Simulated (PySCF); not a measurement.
## Run report: C2H4Si (charge +1), geometry relaxation (part 2 of 2)

Continued. System: C2H4Si, charge +1, multiplicity 2. Method: HF/3-21G, UHF (PySCF 2.14.0). The atoms were displaced at random from an optimised geometry. The geometry is that of the parent species in another charge or spin state.

Geometry of the input (Å):
```
C  -0.5709  -1.8646  0.1126
C  -0.1969  -0.7132  0.0631
Si 0.3021  1.0148  -0.0996
H  -0.9038  -2.8740  0.2831
H  -0.1425  1.5129  -1.4280
H  -0.2978  1.8085  0.9648
H  1.7959  1.0577  0.0041
```

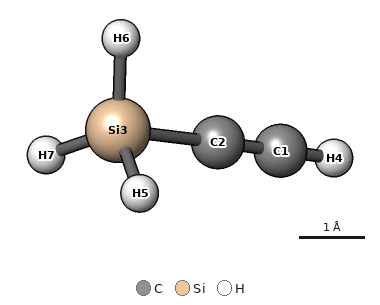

**Figure 1.** The geometry at step 5 of the log (ball-and-stick view, seen at a tilt; atoms are numbered from 1 in the order of the input).

What the program printed, continued:
```
Geometry optimization cycle 8
Cartesian coordinates (Angstrom)
 Atom        New coordinates             dX        dY        dZ
   C  -0.584385  -1.912455   0.165491    0.000712  0.000187  0.001111
   C  -0.236471  -0.722289   0.049516   -0.001577  0.000448 -0.003104
  Si   0.344820   1.160352  -0.124408   -0.001452  0.000004 -0.002845
   H  -0.881411  -2.927646   0.264783    0.002691 -0.000015  0.005155
   H  -0.138084   1.526636  -1.461046    0.002865  0.009461 -0.001348
   H  -0.319381   1.821344   1.004527   -0.001208 -0.004888  0.000455
   H   1.800965   0.996179   0.001191   -0.002031 -0.005199  0.000575
converged SCF energy = -364.620142314774  <S^2> = 0.75810189  2S+1 = 2.0080855
--------------- SecondOrderUHF_Scanner gradients ---------------
         x                y                z
0 C     0.0000151203    -0.0004146373     0.0001901415
1 C    -0.0000801258     0.0001143793    -0.0004589158
2 Si     0.0001324604     0.0001595408     0.0003495369
3 H    -0.0000242210     0.0000293588     0.0000397465
4 H    -0.0000695135    -0.0000028652    -0.0000238840
5 H     0.0000023561     0.0001295238    -0.0000789341
6 H     0.0000239235    -0.0000153003    -0.0000176909
----------------------------------------------
cycle 8: E = -364.620142315  dE = -1.86502e-06  norm(grad) = 0.000797596
Step    7 : Displace = 5.538e-03/9.993e-03 (rms/max) Trust = 3.000e-01 (=) Grad = 3.015e-04/4.797e-04 (rms/max) E (change) = -364.6201423148 (-1.865e-06) Quality = 1.225
Hessian Eigenvalues: 2.69137e-02 5.00000e-02 5.00000e-02 ... 2.49926e-01 3.67074e-01 1.10731e+00

Geometry optimization cycle 9
Cartesian coordinates (Angstrom)
 Atom        New coordinates             dX        dY        dZ
   C  -0.584411  -1.911462   0.166111   -0.000026  0.000993  0.000620
   C  -0.235920  -0.721553   0.051127    0.000552  0.000736  0.001611
  Si   0.344615   1.159855  -0.125471   -0.000205 -0.000497 -0.001063
   H  -0.881539  -2.926742   0.264418   -0.000128  0.000904 -0.000365
   H  -0.137563   1.527281  -1.461857    0.000520  0.000645 -0.000812
   H  -0.319918   1.818372   1.004833   -0.000537 -0.002972  0.000306
   H   1.800788   0.996370   0.000894   -0.000176  0.000191 -0.000297
converged SCF energy = -364.620144587291  <S^2> = 0.75806047  2S+1 = 2.0080443
--------------- SecondOrderUHF_Scanner gradients ---------------
         x                y                z
0 C     0.0000425752    -0.0000939479     0.0000670508
1 C    -0.0000421405     0.0001285893    -0.0001799107
2 Si     0.0000183629    -0.0000353222     0.0001607331
3 H    -0.0000082032     0.0000029848     0.0000171487
4 H    -0.0000205579    -0.0000104104    -0.0000174334
5 H     0.0000001408     0.0000249920    -0.0000332112
6 H     0.0000098227    -0.0000168857    -0.0000143772
----------------------------------------------
cycle 9: E = -364.620144587  dE = -2.27252e-06  norm(grad) = 0.000311054
Step    8 : Displace = 1.600e-03/3.038e-03 (rms/max) Trust = 3.000e-01 (=) Grad = 1.176e-04/2.251e-04 (rms/max) E (change) = -364.6201445873 (-2.273e-06) Quality = 1.274
Hessian Eigenvalues: 2.77533e-02 4.99990e-02 5.00000e-02 ... 2.53977e-01 3.67160e-01 1.10170e+00

Geometry optimization cycle 10
Cartesian coordinates (Angstrom)
 Atom        New coordinates             dX        dY        dZ
   C  -0.584575  -1.911298   0.166333   -0.000164  0.000164  0.000222
   C  -0.235248  -0.721591   0.052547    0.000672 -0.000037  0.001420
  Si   0.344759   1.159744  -0.125636    0.000144 -0.000111 -0.000165
   H  -0.882246  -2.926546   0.263342   -0.000707  0.000195 -0.001076
   H  -0.137777   1.526354  -1.462053   -0.000213 -0.000927 -0.000195
   H  -0.319897   1.817942   1.004830    0.000021 -0.000430 -0.000002
   H   1.801036   0.997516   0.000692    0.000248  0.001146 -0.000203
converged SCF energy = -364.620144938055  <S^2> = 0.75804073  2S+1 = 2.0080246
--------------- SecondOrderUHF_Scanner gradients ---------------
         x                y                z
0 C     0.0000298572     0.0000385584     0.0000084449
1 C    -0.0000297485     0.0000348513    -0.0000261803
2 Si     0.0000006403    -0.0000548526     0.0000458981
3 H     0.0000006179    -0.0000053494    -0.0000027622
4 H    -0.0000007226    -0.0000121943    -0.0000068904
5 H     0.0000012376    -0.0000036504    -0.0000088060
6 H    -0.0000018820     0.0000026370    -0.0000097040
----------------------------------------------
cycle 10: E = -364.620144938  dE = -3.50763e-07  norm(grad) = 0.00010383
Step    9 : Displace = 9.909e-04/1.570e-03 (rms/max) Trust = 3.000e-01 (=) Grad = 3.924e-05/7.153e-05 (rms/max) E (change) = -364.6201449381 (-3.508e-07) Quality = 1.107
Hessian Eigenvalues: 2.77533e-02 4.99990e-02 5.00000e-02 ... 2.53977e-01 3.67160e-01 1.10170e+00
Converged! =D

converged: True
C          -0.58457498       -1.91129753        0.16633323
C          -0.23524796       -0.72159094        0.05254696
Si          0.34475895        1.15974385       -0.12563626
H          -0.88224577       -2.92654638        0.26334180
H          -0.13777659        1.52635394       -1.46205270
H          -0.31989655        1.81794199        1.00483024
H           1.80103642        0.99751579        0.00069155

WARN: HOMO -0.278496906295223 >= LUMO -0.278496906295223

converged SCF energy = -364.620144937969  <S^2> = 0.75804297  2S+1 = 2.0080269
Final energy -364.6201449379693
Mode                                 0                   1                   2
Irrep
Freq [cm^-1]                      239.7551            295.0815            493.5974
Reduced mass [au]                   1.5333              2.2811              9.1225
Force const [Dyne/A]                0.0519              0.1170              1.3095
Char temp [K]                     344.9542            424.5566            710.1768
Normal mode                   x     y     z       x     y     z       x     y     z
       0   C                -0.00  0.01  0.09    0.09 -0.02  0.01   -0.04 -0.15  0.02
       1   C                 0.00 -0.02 -0.15   -0.19  0.06 -0.01   -0.05 -0.13  0.01
       2  Si                 0.00 -0.00 -0.00    0.02 -0.01  0.00    0.04  0.12 -0.01
       3   H                -0.01  0.03  0.33    0.42 -0.11  0.03   -0.01 -0.16  0.02
       4   H                 0.12  0.48  0.10    0.15  0.10 -0.01   -0.00  0.06 -0.01
       5   H                -0.12 -0.43  0.19    0.16  0.13 -0.00    0.00  0.08 -0.01
       6   H                -0.01 -0.00  0.16   -0.02 -0.34  0.03    0.03  0.11 -0.01
Mode                                 3                   4                   5
Irrep
Freq [cm^-1]                      508.6016            678.7131            873.7664
Reduced mass [au]                   1.8454              1.2168              1.5334
Force const [Dyne/A]                0.2812              0.3302              0.6897
Char temp [K]                     731.7644            976.5171           1257.1553
Normal mode                   x     y     z       x     y     z       x     y     z
       0   C                 0.00 -0.01 -0.04    0.02 -0.02  0.00   -0.13  0.04 -0.02
       1   C                -0.01  0.02  0.18    0.08 -0.03  0.01    0.10 -0.03  0.01
       2  Si                 0.00 -0.00 -0.06   -0.05  0.02 -0.00   -0.02  0.01 -0.00
       3   H                 0.01 -0.03 -0.29   -0.33  0.08 -0.03    0.73 -0.21  0.09
       4   H                 0.11  0.44  0.05    0.28  0.22 -0.06    0.10  0.04 -0.03
       5   H                -0.10 -0.40  0.14    0.28  0.27  0.04    0.10  0.05  0.04
       6   H                -0.01  0.00  0.14   -0.11 -0.63  0.06   -0.03 -0.12  0.01
Mode                                 6                   7                   8
Irrep
Freq [cm^-1]                      911.6619            941.8130            974.5811
Reduced mass [au]                   1.3868              1.0816              1.0408
Force const [Dyne/A]                0.6791              0.5652              0.5825
Char temp [K]                    1311.6785           1355.0593           1402.2052
Normal mode                   x     y     z       x     y     z       x     y     z
       0   C                -0.01  0.02  0.14   -0.00  0.01 -0.00    0.00 -0.00 -0.01
       1   C                 0.01 -0.01 -0.07    0.01  0.01 -0.00   -0.00  0.00  0.01
       2  Si                -0.00  0.00  0.01    0.02  0.05 -0.00   -0.00  0.00  0.03
       3   H                 0.07 -0.10 -0.82    0.02  0.01 -0.00   -0.00  0.01  0.05
       4   H                 0.03 -0.00 -0.01   -0.27 -0.47 -0.03    0.42  0.08 -0.12
       5   H                -0.02  0.00 -0.01   -0.28 -0.45  0.10   -0.40 -0.11 -0.15
       6   H                 0.00 -0.01 -0.05   -0.06 -0.57  0.06    0.06 -0.09 -0.75
Mode                                 9                  10                  11
Irrep
Freq [cm^-1]                      984.3791           2071.7574           2361.0163
Reduced mass [au]                   1.0401              5.9892              1.0179
Force const [Dyne/A]                0.5938             15.1460              3.3432
Char temp [K]                    1416.3023           2980.7976           3396.9768
Normal mode                   x     y     z       x     y     z       x     y     z
       0   C                 0.01 -0.00  0.00    0.05  0.16 -0.02   -0.00 -0.00  0.00
       1   C                -0.02  0.01 -0.00   -0.06 -0.20  0.02    0.00  0.00 -0.00
       2  Si                -0.03  0.01 -0.00    0.00  0.01 -0.00    0.02  0.01  0.00
       3   H                -0.04  0.01 -0.00    0.08  0.29 -0.03   -0.00 -0.00  0.00
       4   H                 0.47 -0.39 -0.28    0.01  0.01  0.00    0.13 -0.09  0.34
       5   H                 0.42 -0.31  0.43    0.01  0.01 -0.00    0.18 -0.17 -0.29
       6   H                 0.02  0.23 -0.02   -0.01  0.00 -0.00   -0.83  0.09 -0.07
Mode                                12                  13                  14
Irrep
Freq [cm^-1]                     2388.4749           2390.4112           3512.5751
Reduced mass [au]                   1.0521              1.0485              1.1518
Force const [Dyne/A]                3.5363              3.5300              8.3733
Char temp [K]                    3436.4837           3439.2695           5053.8134
Normal mode                   x     y     z       x     y     z       x     y     z
       0   C                 0.00 -0.00  0.00    0.00 -0.00 -0.00   -0.03 -0.10  0.01
       1   C                -0.00  0.00  0.00   -0.00  0.00 -0.00    0.01  0.03 -0.00
       2  Si                 0.01 -0.00  0.04    0.03 -0.02 -0.01   -0.00 -0.00  0.00
       3   H                -0.00 -0.00  0.00   -0.00 -0.00 -0.00    0.26  0.88 -0.08
       4   H                -0.28  0.23 -0.77   -0.09  0.07 -0.30    0.00  0.00 -0.00
       5   H                 0.21 -0.22 -0.33   -0.34  0.35  0.61    0.00  0.00 -0.00
       6   H                -0.17  0.02  0.01   -0.48  0.05 -0.05    0.00  0.00 -0.00
temperature 298.1500 [K]
pressure 101325.00 [Pa]
Rotational constants [GHz] 81.06035 4.34524 4.34454
Symmetry number 1
Zero-point energy (ZPE) 0.04471 [Eh]   117390.656 [J/mol]
                           tot       elec      trans        rot        vib
Entropy [J/mol/K]       283.450      5.763    158.980     95.676     23.030
Cv [J/mol/K]             63.070      0.000     12.472     12.472     38.127
Cp [J/mol/K]             71.384      0.000     20.786     12.472     38.127
Internal energy [J/mol]                      3718.434   3718.434 121941.817
Internal energy [Eh]   -364.57087  -364.62014
Enthalpy [J/mol]                             6197.391   3718.434 121941.817
Enthalpy [Eh]          -364.56992
Gibbs free energy [J/mol]                  -41202.400 -24807.485 115075.287
Gibbs free energy [Eh] -364.60211
```

Trajectory as extended XYZ (Å, eV, eV/Å), 10 frames, from step=0 to step=9:
```
7
Properties=species:S:1:pos:R:3:forces:R:3 step=0 energy=-9921.41419
C    -0.5709   -1.8646    0.1126   -1.1435  -3.7263   0.8675
C    -0.1969   -0.7132    0.0631    0.1409   0.5232  -0.3336
Si    0.3021    1.0148   -0.0996    1.5043   3.7615  -0.6022
H    -0.9038   -2.8740    0.2831    0.1683   0.4495  -0.3724
H    -0.1425    1.5129   -1.4280   -0.0296  -0.4542   0.1085
H    -0.2978    1.8085    0.9648   -0.2708  -0.1550   0.3576
H     1.7959    1.0577    0.0041   -0.3695  -0.3987  -0.0254
7
Properties=species:S:1:pos:R:3:forces:R:3 step=1 energy=-9921.78033
C    -0.5840   -1.9105    0.1429    0.1561   0.3219   0.2287
C    -0.2134   -0.7219    0.0683   -0.3888  -0.8940  -0.0875
Si    0.3291    1.1128   -0.1084    0.4063   1.1246  -0.0588
H    -0.8982   -2.9183    0.2548   -0.0176  -0.0698  -0.1026
H    -0.1385    1.5005   -1.4499   -0.0613  -0.1503   0.0285
H    -0.3069    1.8486    0.9974   -0.0363  -0.1938  -0.0291
H     1.7980    1.0309   -0.0051   -0.0583  -0.1386   0.0208
7
Properties=species:S:1:pos:R:3:forces:R:3 step=2 energy=-9921.81713
C    -0.5835   -1.9019    0.1579    0.0362   0.0306   0.0623
C    -0.2223   -0.7134    0.0670   -0.1174  -0.2430  -0.0360
Si    0.3464    1.1560   -0.1152    0.0604   0.1214   0.0071
H    -0.8899   -2.9160    0.2441    0.0017   0.0143  -0.0215
H    -0.1501    1.4832   -1.4579   -0.0011   0.0289  -0.0053
H    -0.3184    1.8288    1.0055    0.0045   0.0215  -0.0072
H     1.8039    1.0055   -0.0013    0.0156   0.0264   0.0005
7
Properties=species:S:1:pos:R:3:forces:R:3 step=3 energy=-9921.81920
C    -0.5861   -1.9096    0.1621    0.0027  -0.0287   0.0198
C    -0.2287   -0.7211    0.0648   -0.0164  -0.0066  -0.0224
Si    0.3481    1.1587   -0.1161    0.0222   0.0179  -0.0045
H    -0.8901   -2.9243    0.2451   -0.0008   0.0033  -0.0016
H    -0.1474    1.4933   -1.4578   -0.0005   0.0055   0.0024
H    -0.3162    1.8333    1.0034   -0.0042   0.0062   0.0052
H     1.8065    1.0117   -0.0014   -0.0030   0.0024   0.0010
7
Properties=species:S:1:pos:R:3:forces:R:3 step=4 energy=-9921.81933
C    -0.5864   -1.9115    0.1629    0.0025  -0.0050   0.0050
C    -0.2306   -0.7225    0.0622   -0.0006   0.0084  -0.0085
Si    0.3487    1.1597   -0.1169   -0.0037  -0.0032  -0.0020
H    -0.8896   -2.9262    0.2475   -0.0005  -0.0001   0.0017
H    -0.1462    1.4977   -1.4579    0.0010   0.0033   0.0017
H    -0.3163    1.8332    1.0034   -0.0001  -0.0009   0.0006
H     1.8065    1.0117   -0.0012    0.0014  -0.0025   0.0015
7
Properties=species:S:1:pos:R:3:forces:R:3 step=5 energy=-9921.81937
C    -0.5863   -1.9119    0.1632    0.0025   0.0038   0.0013
C    -0.2315   -0.7227    0.0602    0.0024   0.0051  -0.0011
Si    0.3484    1.1599   -0.1177   -0.0090  -0.0053  -0.0062
H    -0.8887   -2.9266    0.2498    0.0001  -0.0006   0.0012
H    -0.1453    1.5012   -1.4581    0.0026   0.0031   0.0021
H    -0.3166    1.8320    1.0035    0.0006  -0.0022   0.0012
H     1.8061    1.0102   -0.0008    0.0009  -0.0038   0.0016
7
Properties=species:S:1:pos:R:3:forces:R:3 step=6 energy=-9921.81947
C    -0.5851   -1.9126    0.1644    0.0010   0.0220  -0.0082
C    -0.2349   -0.7227    0.0526    0.0065  -0.0032   0.0219
Si    0.3463    1.1603   -0.1216   -0.0153  -0.0091  -0.0205
H    -0.8841   -2.9276    0.2596    0.0013  -0.0017  -0.0014
H    -0.1409    1.5172   -1.4597    0.0056   0.0025   0.0026
H    -0.3182    1.8262    1.0041    0.0008  -0.0071   0.0041
H     1.8030    1.0014    0.0006    0.0002  -0.0034   0.0017
7
Properties=species:S:1:pos:R:3:forces:R:3 step=7 energy=-9921.81953
C    -0.5844   -1.9125    0.1655   -0.0008   0.0213  -0.0098
C    -0.2365   -0.7223    0.0495    0.0041  -0.0059   0.0236
Si    0.3448    1.1604   -0.1244   -0.0068  -0.0082  -0.0180
H    -0.8814   -2.9276    0.2648    0.0012  -0.0015  -0.0020
H    -0.1381    1.5266   -1.4610    0.0036   0.0001   0.0012
H    -0.3194    1.8213    1.0045   -0.0001  -0.0067   0.0041
H     1.8010    0.9962    0.0012   -0.0012   0.0008   0.0009
7
Properties=species:S:1:pos:R:3:forces:R:3 step=8 energy=-9921.81959
C    -0.5844   -1.9115    0.1661   -0.0022   0.0048  -0.0034
C    -0.2359   -0.7216    0.0511    0.0022  -0.0066   0.0093
Si    0.3446    1.1599   -0.1255   -0.0009   0.0018  -0.0083
H    -0.8815   -2.9267    0.2644    0.0004  -0.0002  -0.0009
H    -0.1376    1.5273   -1.4619    0.0011   0.0005   0.0009
H    -0.3199    1.8184    1.0048    0.0000  -0.0013   0.0017
H     1.8008    0.9964    0.0009   -0.0005   0.0009   0.0007
7
Properties=species:S:1:pos:R:3:forces:R:3 step=9 energy=-9921.81960
C    -0.5846   -1.9113    0.1663   -0.0015  -0.0020  -0.0004
C    -0.2352   -0.7216    0.0525    0.0015  -0.0018   0.0013
Si    0.3448    1.1597   -0.1256    0.0000   0.0028  -0.0024
H    -0.8822   -2.9265    0.2633    0.0000   0.0003   0.0001
H    -0.1378    1.5264   -1.4621    0.0000   0.0006   0.0004
H    -0.3199    1.8179    1.0048   -0.0001   0.0002   0.0005
H     1.8010    0.9975    0.0007    0.0001  -0.0001   0.0005
```

Results in brief:

```json
{"quantity": "outcome", "value": "converged"}
{"quantity": "total energy", "value": "−364.620145 hartree"}
{"quantity": "basis functions", "value": "39"}
{"quantity": "⟨S²⟩", "value": "0.758"}
{"quantity": "zero-point energy", "value": "0.044712 hartree"}
{"quantity": "wavenumbers, lowest and highest", "value": "240 and 3513 cm⁻¹"}
{"quantity": "hardware", "value": "1 thread of Arm Neoverse V1, 24 GiB of memory available, shared host"}
{"quantity": "wall time", "value": "8.7 s"}
{"quantity": "peak memory", "value": "0.14 GiB"}
```

Also noted for this run: dipole of an ion depends on the origin.
